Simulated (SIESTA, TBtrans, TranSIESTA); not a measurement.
# Transport through Sn chain with one Pt atom in line (relaxed at zero bias, lead layers held), part 5 of 5

How does Sn chain with one Pt atom in line (relaxed at zero bias, lead layers held) carry current as the voltage rises? The current runs along the third cell vector; the first and last atoms are layers of the leads.

SIESTA 5.4.2, TranSIESTA 5.4.2 and TBtrans 5.4.2; PBE, numerical atomic orbitals (DZP), PseudoDojo norm-conserving files converted to PSML; Green functions with half-infinite leads (the session's first sound run).

So far, transmission at the Fermi level: step 5 (T(E) at 0 V, case first run) 2.15; step 11 (bias 0.9 V) 1.64; step 12 (bias 1.2 V) 1.28; step 15 (case bias reversed, bias -0.3 V) 2.15; step 16 (case bias reversed, bias -0.6 V) 2.13.

## Step 17: The open system under bias, case bias reversed, bias -0.9 V

This step: PBE, numerical atomic orbitals (DZP), PseudoDojo norm-conserving files converted to PSML; open system by non-equilibrium Green functions (TranSIESTA 5.4.2).

The bias moves on to -0.9 V from the last converged density.

File DEV.fdf:

```
SystemLabel DEV
NumberOfAtoms 11
NumberOfSpecies 2
%block ChemicalSpeciesLabel
  1 50 Sn
  2 78 Pt
%endblock ChemicalSpeciesLabel
LatticeConstant 1.0 Ang
%block LatticeVectors
  9.000000 0.000000 0.000000
  0.000000 9.000000 0.000000
  0.000000 0.000000 29.842400
%endblock LatticeVectors
AtomicCoordinatesFormat Ang
%block AtomicCoordinatesAndAtomicSpecies
  4.500000 4.500000 1.375000 1
  4.500000 4.500000 4.125000 1
  4.500000 4.500000 6.875000 1
  4.500000 4.500000 9.658885 1
  4.500000 4.500000 12.412660 1
  4.500000 4.500000 14.921199 2
  4.500000 4.500000 17.429739 1
  4.500000 4.500000 20.183516 1
  4.500000 4.500000 22.967400 1
  4.500000 4.500000 25.717400 1
  4.500000 4.500000 28.467400 1
%endblock AtomicCoordinatesAndAtomicSpecies
XC.Functional GGA
XC.Authors PBE
PAO.BasisSize DZP
PAO.EnergyShift 0.01 Ry
PAO.SplitNorm 0.15
Mesh.Cutoff 300 Ry
ElectronicTemperature 300 K
Spin non-polarized
MaxSCFIterations 120
SCF.MustConverge true
SCF.DM.Tolerance 0.002
SCF.H.Tolerance 0.03 eV
TS.SCF.DM.Tolerance 0.0001
TS.SCF.H.Tolerance 3.675e-04 Ry
SCF.Mixer.Method Pulay
SCF.Mixer.Weight 0.1
SCF.Mixer.History 4
WriteMullikenPop 1
%block kgrid.MonkhorstPack
  1 0 0 0.0
  0 1 0 0.0
  0 0 6 0.0
%endblock kgrid.MonkhorstPack
%block TS.Elecs
  Left
  Right
%endblock TS.Elecs
%block TS.Elec.Left
  HS ELEC.TSHS
  DM-init bulk
  chemical-potential Left
  semi-inf-direction -A3
  electrode-position 1
  bulk true
  Eta 0.0001 eV
  Out-of-core true
  tbt.Out-of-core false
%endblock TS.Elec.Left
%block TS.Elec.Right
  HS ELEC.TSHS
  DM-init bulk
  chemical-potential Right
  semi-inf-direction +A3
  electrode-position end -1
  bulk true
  Eta 0.0001 eV
  Out-of-core true
  tbt.Out-of-core false
%endblock TS.Elec.Right
%block TS.ChemPots
  Left
  Right
%endblock TS.ChemPots
%block TS.ChemPot.Left
  mu V/2
  contour.eq
    begin
      C-Left
      T-Left
    end
%endblock TS.ChemPot.Left
%block TS.Contour.C-Left
  part circle
  from -120.0 eV + V/2 to -10 kT + V/2
  points 40
  method g-legendre
%endblock TS.Contour.C-Left
%block TS.Contour.T-Left
  part tail
  from prev to inf
  points 10
  method g-fermi
%endblock TS.Contour.T-Left
%block TS.ChemPot.Right
  mu -V/2
  contour.eq
    begin
      C-Right
      T-Right
    end
%endblock TS.ChemPot.Right
%block TS.Contour.C-Right
  part circle
  from -120.0 eV - V/2 to -10 kT - V/2
  points 40
  method g-legendre
%endblock TS.Contour.C-Right
%block TS.Contour.T-Right
  part tail
  from prev to inf
  points 10
  method g-fermi
%endblock TS.Contour.T-Right
TS.Elecs.Neglect.Principal true
TS.Contours.Eq.Pole 2.5 eV
%block TS.Contours.nEq
  neq
%endblock TS.Contours.nEq
%block TS.Contour.nEq.neq
  part line
  from -|V|/2 - 5 kT to |V|/2 + 5 kT
  delta 0.02 eV
  method mid-rule
%endblock TS.Contour.nEq.neq
SaveElectrostaticPotential true
DM.UseSaveDM true
SolutionMethod transiesta
TS.Voltage -0.9 eV
TS.SCF.dQ.Converge false
TS.Contours.nEq.Eta 0.005 eV
```

Command:

```sh
$ OMP_NUM_THREADS=1 mpirun -n 4 siesta DEV.fdf > reverse.scf-0.9.out
```

Log:

```text
[...]
initatomlists: Number of atoms, orbitals, and projectors:     11   199   212
siesta: k-grid: Number of k-points = 4
ts: Voltage                                         =   -0.9000 Volts
Attempting to read DM, EDM from TSDE file... Succeeded...
InitMesh: MESH = 96 x 96 x 320 = 2949120
[...]
iscf     Eharris(eV)        E_KS(eV)     FreeEng(eV)     dDmax    Ef(eV) dHmax(eV)
[...]
ts-scf:   25   -28991.315705   -28991.313270   -28991.313270  0.000206 -4.133352  0.006417
ts-q:    73.035    40.954     1.054    40.954     0.880 -0.773E-01
[...]
ts-q:    73.035    40.954     1.054    40.954     0.880 -0.764E-01
ts-scf:   28   -28991.314174   -28991.312216   -28991.312216  0.000078 -4.133352  0.003879
[...]
SCF Convergence by DM+H criterion
max |DM_out - DM_in|         :     0.0000780367
max |H_out - H_in|      (eV) :     0.0038785462
     Q(TS) - Q(dev)          :    -0.0763954884
SCF cycle converged after 28 iterations
Total charge                  [Q]  :    157.92360
Excess charge                [dQ]  : -7.63955E-02
siesta:         Total =  -24967.693536
siesta:         Fermi =      -4.133352
dhscf: Vacuum level (max, mean) =    0.459360   -0.057953 eV
Job completed
```

It took 24 s on 4 MPI ranks of Arm Neoverse V2, shared host; peak memory 1.2 GiB.

The potential energy less that at 0 V, bias -0.9 V oscillates, so the rows of the table below give means over windows of 2 Å about each position, cut where the curve ends. Its maxima inside the range that stand out by 2 % of the span (Å: eV): 4.2: -0.379, 10.4: -0.339, 14.0: -0.189, 18.0: 0.178, 22.7: 0.420. Its minima: 7.4: -0.463, 11.4: -0.373, 14.8: -0.276, 20.2: -0.341, 24.6: 0.287.

Electrostatic, mean over the points within 1.5 Å of the atoms' projections. Potential energy less that at 0 V, bias -0.9 V against z; means over each step:

```csv
z (Å),"potential energy less that at 0 V, bias -0.9 V (eV)"
0,-0.436
2,-0.403
4,-0.382
6,-0.411
8,-0.426
10,-0.354
12,-0.336
14,-0.222
16,-0.0809
18,0.123
20,-0.247
22,0.196
24,0.314
26,0.321
28,0.393
```

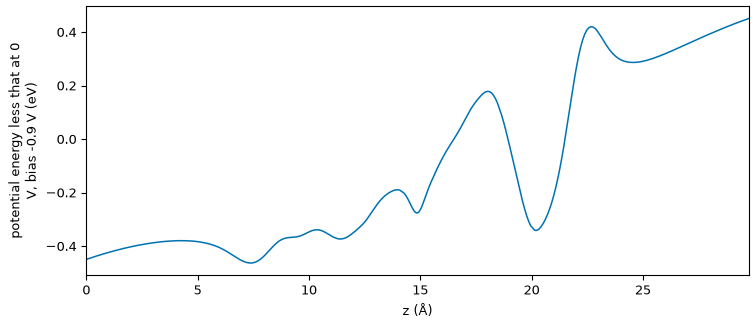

Potential energy less that at 0 V, bias -0.9 V, plotted against z.

The open region is not held to a fixed charge; it ends 0.076 electron under neutrality, which can shift levels. Over a third of the bias falls in the electrode layers or within 2 Å of them; a longer scattering region was not tried.

## Step 18: Transmission and current under bias, case bias reversed, bias -0.9 V

This step: PBE, numerical atomic orbitals (DZP), PseudoDojo norm-conserving files converted to PSML; open system by non-equilibrium Green functions (TBtrans 5.4.2).

File TBT.fdf:

```
TS.Voltage -0.9 eV
%block TBT.k
  1 0 0 0.0
  0 1 0 0.0
  0 0 1 0.0
%endblock TBT.k
%block TBT.Contour.line
  from -2.0125 eV to 2.0125 eV
  delta 0.025 eV
  method mid-rule
%endblock TBT.Contour.line
TBT.T.Bulk true
TBT.DOS.Gf true
TBT.T.Eig 3
TBT.Elecs.Eta 0.0001 eV
TBT.DOS.A true
TBT.Current.Orb true
%include DEV.fdf
```

Command:

```sh
$ OMP_NUM_THREADS=1 mpirun -n 4 tbtrans TBT.fdf > reverse.tbt-0.9.out
```

Log:

```text
[set-up: chosen lines alone; mixer, timer, moment and ruler lines and repeats of a warning are left out throughout]
                           *  WELCOME TO TBtrans  *
reinit: Reading from file TBT.fdf
reinit: System Label: DEV
tbt: Number of transport k-points = 1
tbt: Electronic temperature (reference)             =  300.0000 K
tbt: Voltage                                        =   -0.9000 Volts
tbt:           >> Electrodes <<
tbt: >> Left
tbt:   Chemical shift                               =   -0.450000 eV
tbt:   Electronic temperature                       =  300.000000 K
[...]
tbt:   Chemical shift                               =    0.450000 eV
tbt:   Electronic temperature                       =  300.000000 K
tbt:   Electrode self-energy imaginary Eta          =  0.1000E-03 eV
ts:              >> TBtrans contour <<
 Left principal cell is perfect!
 Right principal cell is perfect!
Region (5): [A]-device
  [ 4 -- 8 ]
  [ 1 -- 3 ]
  [ 4 -- 5 ]
  [ 9 -- 11 ]
  [ 7 -- 8 ]
Region (3): [TRI] device region
tbt: [memory] sum of electrode and sparse: 859.832 kB
tbt: Estimated file size of DEV.TBT.nc: 4.458 MB
[...]
Currents (ensure entire Fermi function window):
Left -> Right, V [V] / I [A]: -.900000     V / -.532289E-04 A
Left -> Right, V [V] / P [W]: -.900000     V / -.263830E-04 W
```

The job ended after 1.4 s (4 MPI ranks; peak memory 0.21 GiB).

One spin; bias -0.9 V. Transmission against energy, zero at the mean Fermi level:

```csv
energy (eV),transmission
-2.000,0.979
-1.500,0.996
-1.000,0.358
-0.500,0.581
0.000,1.64
0.500,1.85
1.000,2.19
1.500,2.38
2.000,2.29
```

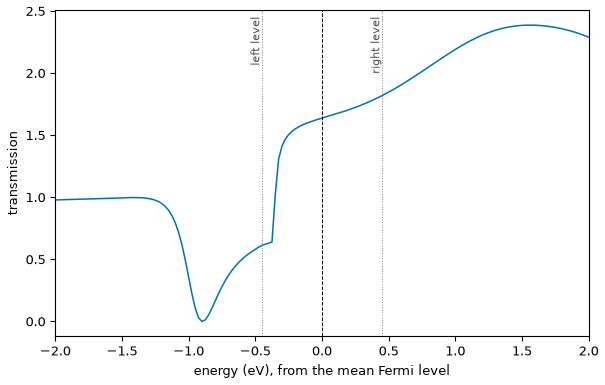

Transmission against energy.

The current is -106 μA for both spins, so I/V is 1.53 G0. TBtrans prints one spin, half of that. By hand: Landauer's sum over the window from -0.45 to 0.45 eV: T at five even points is 0.613, 1.53, 1.64, 1.71, 1.82, Simpson's rule gives a mean of 1.56, and I ≈ 77.48 µS × 1.56 × -0.9 V = -109 μA, with sharp Fermi edges.

## Step 19: Side by side

The series side by side:

```csv
bias (V),"current (A, both spins)"
-0.9,-1.06e-4
-0.6,-9.79e-5
-0.3,-4.96e-5
0.3,4.96e-5
0.6,9.79e-5
0.9,1.06e-4
1.2,1.11e-4
```

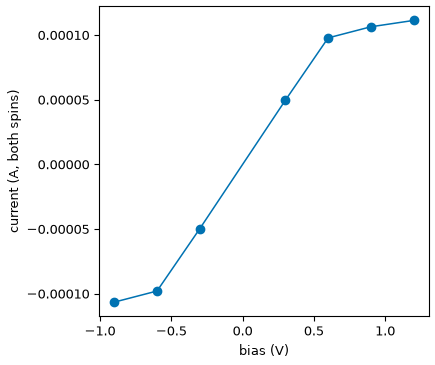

The series as plots.

The runs together. Table of transmission by energy, zero at the mean Fermi level:

```csv
energy (eV),-0.9,-0.6,-0.3,0.6,0.9,1.2
-2.000,0.979,0.990,0.988,0.990,0.979,0.925
-1.500,0.996,0.995,0.993,0.995,0.996,0.996
-1.000,0.358,0.843,0.931,0.844,0.358,0.0350
-0.500,0.581,1.16,1.20,1.16,0.581,0.629
0.000,1.64,2.13,2.15,2.13,1.64,1.28
0.500,1.85,2.07,2.12,2.07,1.85,1.80
1.000,2.19,2.07,2.07,2.07,2.19,2.41
1.500,2.38,2.17,2.13,2.17,2.38,2.47
2.000,2.29,2.24,2.21,2.24,2.29,2.14
```

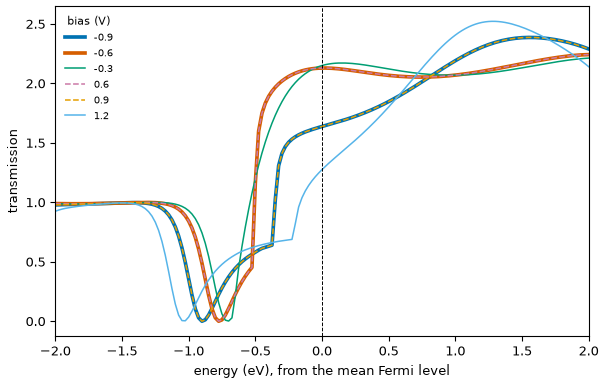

Transmission, plotted against energy.

## Step 20: The I-V curve, case bias reversed

This step: PBE, numerical atomic orbitals (DZP), PseudoDojo norm-conserving files converted to PSML; open system by non-equilibrium Green functions (SIESTA post-processed).

Table of current through one cell, both spins by bias:

```csv
bias (V),self-consistent (μA),from the zero-bias transmission (μA)
0.000,0,0
-0.300,-49.6,-49.7
-0.600,-97.9,-97.4
-0.900,-106,-141
```

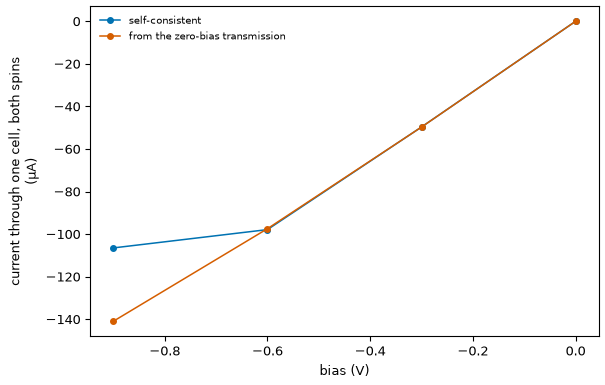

Current through one cell, both spins, plotted against bias.

## Step 21: Self-consistent junction, 0 V: xc = "CA"

This step: CA, numerical atomic orbitals (DZP), PseudoDojo norm-conserving files converted to PSML; open system by non-equilibrium Green functions (TranSIESTA 5.4.2).

Changed here: functional CA. The functional moves the levels of the channel against the Fermi level. The pseudopotentials stay those of the first functional, a mismatch that the program tolerates. The electrode was run again at this level first.

Edit DEV.fdf of step 17 so:

```diff
@@ -27,4 +27,4 @@
 %endblock AtomicCoordinatesAndAtomicSpecies
-XC.Functional GGA
-XC.Authors PBE
+XC.Functional LDA
+XC.Authors CA
 PAO.BasisSize DZP
@@ -35,3 +35,3 @@
 Spin non-polarized
-MaxSCFIterations 120
+MaxSCFIterations 200
 SCF.MustConverge true
@@ -40,6 +40,6 @@
 TS.SCF.DM.Tolerance 0.0001
-TS.SCF.H.Tolerance 3.675e-04 Ry
+TS.SCF.H.Tolerance 2.205e-04 Ry
 SCF.Mixer.Method Pulay
 SCF.Mixer.Weight 0.1
-SCF.Mixer.History 4
+SCF.Mixer.History 10
 WriteMullikenPop 1
@@ -134,3 +134,3 @@
 SolutionMethod transiesta
-TS.Voltage -0.9 eV
+TS.Voltage 0 eV
 TS.SCF.dQ.Converge false
```

Command:

```sh
$ OMP_NUM_THREADS=1 mpirun -n 4 siesta DEV.fdf > main.v0.scf0.out
```

Log:

```text
[...]
initatomlists: Number of atoms, orbitals, and projectors:     11   199   212
siesta: k-grid: Number of k-points = 4
ts: Voltage                                         =    0.0000 Volts
Attempting to read DM, EDM from TSDE file... Failed...
Attempting to read DM from file... Failed...
InitMesh: MESH = 96 x 96 x 320 = 2949120
[...]
iscf     Eharris(eV)        E_KS(eV)     FreeEng(eV)     dDmax    Ef(eV) dHmax(eV)
[...]
ts-scf:   11   -28884.717941   -28884.713078   -28884.713078  0.000292 -4.335601  0.010743
[...]
ts-q:    72.944    40.965     1.041    40.965     1.041 -0.886E-02
ts-scf:   14   -28884.689598   -28884.691035   -28884.691035  0.000041 -4.335601  0.000115
[...]
SCF Convergence by DM+H criterion
max |DM_out - DM_in|         :     0.0000405577
max |H_out - H_in|      (eV) :     0.0001149165
     Q(TS) - Q(dev)          :    -0.0088614720
SCF cycle converged after 14 iterations
Total charge                  [Q]  :    157.99114
Excess charge                [dQ]  : -8.86147E-03
siesta:         Total =  -24883.854741
siesta:         Fermi =      -4.335601
dhscf: Vacuum level (max, mean) =    0.352590    0.054550 eV
Job completed
```

The job ended after 16 s (4 MPI ranks; peak memory 1.2 GiB).

This step gave:

```
excess charge of the open region : -0.00886 e
```

The open region is not held to a fixed charge; it ends 0.0089 electron under neutrality, which is small.

## Step 22: Transmission at zero bias: xc = "CA"

This step: CA, numerical atomic orbitals (DZP), PseudoDojo norm-conserving files converted to PSML; open system by non-equilibrium Green functions (TBtrans 5.4.2).

Edit TBT.fdf of step 18 so:

```diff
@@ -1,2 +1,2 @@
-TS.Voltage -0.9 eV
+TS.Voltage 0 eV
 %block TBT.k
```

Command:

```sh
$ OMP_NUM_THREADS=1 mpirun -n 4 tbtrans TBT.fdf > main.v0.tbt0.out
```

Log:

```text
[set-up: chosen lines alone; mixer, timer, moment and ruler lines and repeats of a warning are left out throughout]
                           *  WELCOME TO TBtrans  *
reinit: Reading from file TBT.fdf
reinit: System Label: DEV
tbt: Number of transport k-points = 1
tbt: Electronic temperature (reference)             =  300.0000 K
tbt: No applied bias
tbt:           >> Electrodes <<
tbt: >> Left
tbt:   Chemical shift                               =    0.000000 eV
tbt:   Electronic temperature                       =  300.000000 K
[...]
tbt:   Chemical shift                               =    0.000000 eV
tbt:   Electronic temperature                       =  300.000000 K
tbt:   Electrode self-energy imaginary Eta          =  0.1000E-03 eV
ts:              >> TBtrans contour <<
 Left principal cell is perfect!
 Right principal cell is perfect!
Region (5): [A]-device
  [ 4 -- 8 ]
  [ 1 -- 3 ]
  [ 4 -- 5 ]
  [ 9 -- 11 ]
  [ 7 -- 8 ]
Region (3): [TRI] device region
tbt: [memory] sum of electrode and sparse: 859.832 kB
tbt: Estimated file size of DEV.TBT.nc: 4.458 MB
[...]
Currents (ensure entire Fermi function window):
Left -> Right, V [V] / I [A]:  0.00000     V /  0.00000     A
Left -> Right, V [V] / P [W]:  0.00000     V /  0.00000     W
```

Wall time 1.4 s (4 MPI ranks); peak memory 0.22 GiB.

Numbers from this step:

| Item | Value |
| --- | --- |
| transmission at the Fermi level | 2.192 |
| conductance | 2.187 G₀ |
| thermopower | -1.647 μV/K |

One spin. Transmission against energy, zero at the Fermi level:

```csv
energy (eV),transmission
-2.0000,0.995
-1.7500,0.993
-1.5000,0.997
-1.2500,1.000
-1.0000,0.949
-0.7500,0.266
-0.5000,1.09
-0.2500,1.91
0.0000,2.19
0.1750,2.23
0.2500,2.22
0.5000,2.18
0.7500,2.12
1.0000,2.09
1.2500,2.10
1.5000,2.13
1.7500,2.17
2.0000,2.20
```

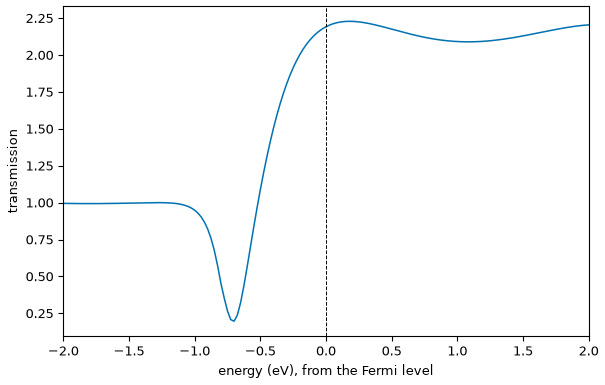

Transmission against energy.

The conductance is 2.19 G0, 1.7 % over that of the case first run. The largest eigenchannels at the Fermi level pass 0.74, 0.74 and 0.70.

## Step 23: Current against voltage, case functional CA

This step: CA, numerical atomic orbitals (DZP), PseudoDojo norm-conserving files converted to PSML; open system by non-equilibrium Green functions (SIESTA post-processed).

The run finished with changed settings (xc = "CA"); it serves as a test.

## Step 24: Results

```
conductance, first run                                                               : 2.15 G₀
conductance, functional CA, no harm here                                             : 2.19 G₀
largest force component left on a free atom in the relaxation shown, at its settings : 0.0284 eV/Å
current at 1.2 V, first run                                                          : 111 μA
current at -0.9 V, bias reversed                                                     : -106 μA
```

In words: The junction conducts 2.15 G0 at zero bias and carries 111 μA at 1.2 V. At ±0.9 V the two polarities carry the same current, as the symmetry of the junction demands. In the case first run the junction passes 72 % of what the lead's channels allow. At 1.2 V the self-consistent current is 0.63 times what the zero-bias transmission gives. No spin polarisation was allowed, although thin structures of Pt can carry moments. The leads are evenly spaced chains of single atoms, an idealisation: real ones can dimerise or buckle, and some carry moments. Spin-orbit coupling is left out. Of the session's 31 records, 10 are not shown: repeated electrode runs and relaxations, cycles of the same form as earlier ones, some side tests of settings, or summaries that rest on unsound runs.

[Logs are printed without paths, hosts, clocks, repeated set-up lines and the standing remarks that a program may print on its own settings, such as how far it seeks lower states.]

[Hosts, paths, dates, database ids (printed as entryN), source tags and the programs' standing remarks are cut or masked in the printed files.]

[The hand estimate by Mott's formula is printed only where it lies within 25 % of the full integral.]
